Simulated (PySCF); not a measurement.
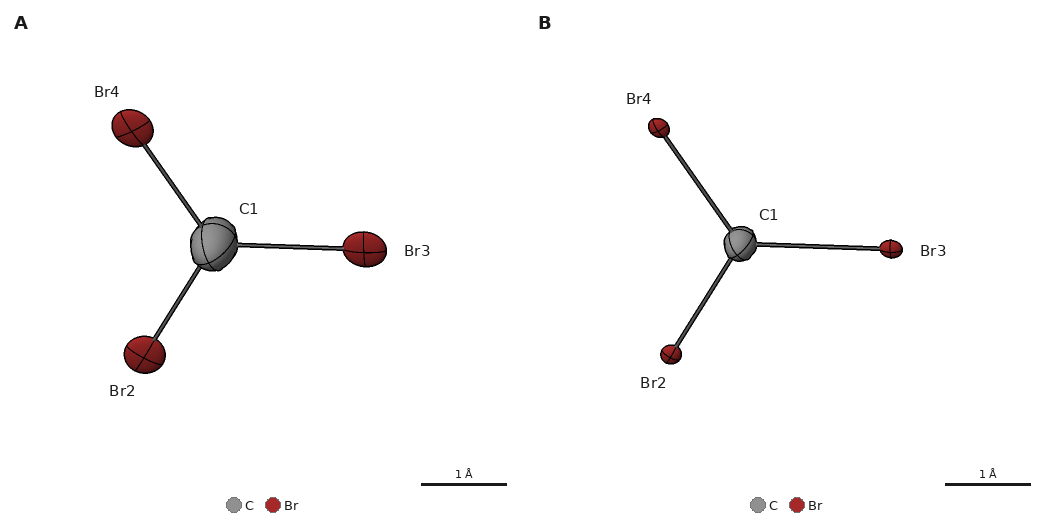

Displacement ellipsoids at the 50 % level, scaled by 3, from the internal vibrations of the free molecule (harmonic, no overall translation or rotation; no half-axis is drawn under 0.075 Å). State: charge +1, singlet. Vibrations computed with RKS-based PBE0, C def2-SVP, Br def2-SVP; non-relativistic; density fitting (PySCF 2.14.0). One panel is for 200 K, the other for 900 K.

**Which panel is for 900 K?**

A.

**How much does the mean-square displacement of Br3 grow, and why?**

U_eq goes from 0.00051 to 0.0020 Å², a factor of 3.8. Modes below kT (626 cm⁻¹ at 900 K) grow about in proportion to T, and the lowest lies at 187 cm⁻¹; the mean-square amplitude of a mode is its zero-point value times coth(ħω/2kT), which comes close to 1 only above about 3kT.

The PySCF run behind this (4 atoms in its input) took 50 s on 2 threads of Intel Xeon Platinum 8375C (Ice Lake). The host was shared with other jobs.
